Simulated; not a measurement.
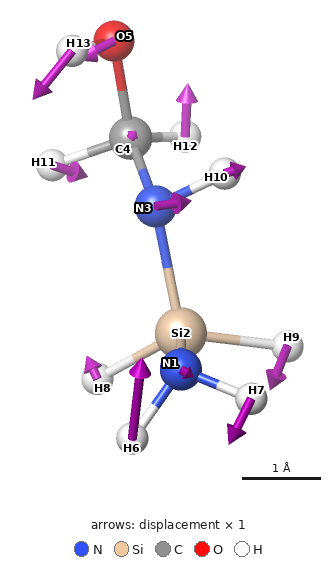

This is a relaxation of CH$_{8}$N$_{2}$OSi. The starting structure is drawn; purple arrows show the displacements, at their true length. The two geometries are superimposed by the best rigid fit.

Style: ball-and-stick. Shown from a free direction.

The run was meant to prepare an end point of a later path (inversion) calculation, from a guessed geometry; whether the relaxed structure still is that end point isn't judged here.

Level of theory: RKS PBE0-D4/def2-SVP.

Input file:
```yaml
crystal:
  periodic: [false, false, false]
  atoms:
    - { symbol: "N", position_ang: [-0.9902, -1.3698, 1.6399] }
    - { symbol: Si, position_ang: [-0.0924, -1.3457, 0.2404] }
    - { symbol: "N", position_ang: [0.0648, 0.326, 0.0376] }
    - { symbol: C, position_ang: [0.6054, 0.933, -1.1874] }
    - { symbol: O, position_ang: [0.5664, 2.3057, -0.9902] }
    - { symbol: H, position_ang: [-1.80202, -2.07166, 1.43628] }
    - { symbol: H, position_ang: [-0.47536, -1.85174, 2.37867] }
    - { symbol: H, position_ang: [-0.815, -1.8725, -0.8966] }
    - { symbol: H, position_ang: [1.2275, -1.9252, 0.5672] }
    - { symbol: H, position_ang: [0.7555, 0.6394, 0.7852] }
    - { symbol: H, position_ang: [-0.1707, 0.7185, -1.9874] }
    - { symbol: H, position_ang: [1.5543, 0.6046, -1.4611] }
    - { symbol: H, position_ang: [-0.3238, 2.5253, -0.5344] }
basis:
  gaussian: { orbitals: def2-SVP }
hamiltonian:
  xc: pbe0
  dispersion: d4
relax:
  f_tol: 0.015
  max_steps: 40
```

Launched with:
```bash
dft run input.yaml --threads 2 --pin off --max-ram 3072MiB --backend cpu --events-out ev --progress --plain --runs-dir out
```

Question: Which element moves most?

Answer: Hydrogen: up to 1.25 Å, against 0.59 Å for oxygen.

Question: Describe the change and its energy.

Answer: The largest move after the best rigid fit is that of H6, 1.25 Å. By element the largest moves are H 1.25 Å, O 0.59 Å, N 0.54 Å, C 0.13 Å, Si 0.07 Å. Among the contacts that change: N1–H6 1.092 → 1.013 Å, C4–H12 1.041 → 1.104 Å, O5–H13 1.024 → 0.964 Å, N1–Si2 1.663 → 1.722 Å. Bond angles that change, for instance: Si2–N1–H6 104.7° → 122.4°, Si2–N3–H10 105.5° → 118.3°, C4–N3–H10 103.0° → 113.8°. Over 13 accepted moves (14 points after the start) the energy falls by 29.8 kcal/mol. The largest force component goes from 5.1 to 0.0071 eV/Å. The line search rejected the trial step at point 8 of the run, counted from 0.

Run time: a run of the PBE0-D4/def2-SVP relaxation behind this (13 atoms in its input) took 80 s on 2 threads of Arm Neoverse N1, with a peak memory of 0.25 GiB. The host was shared, so the time is rough. The program was a development build.
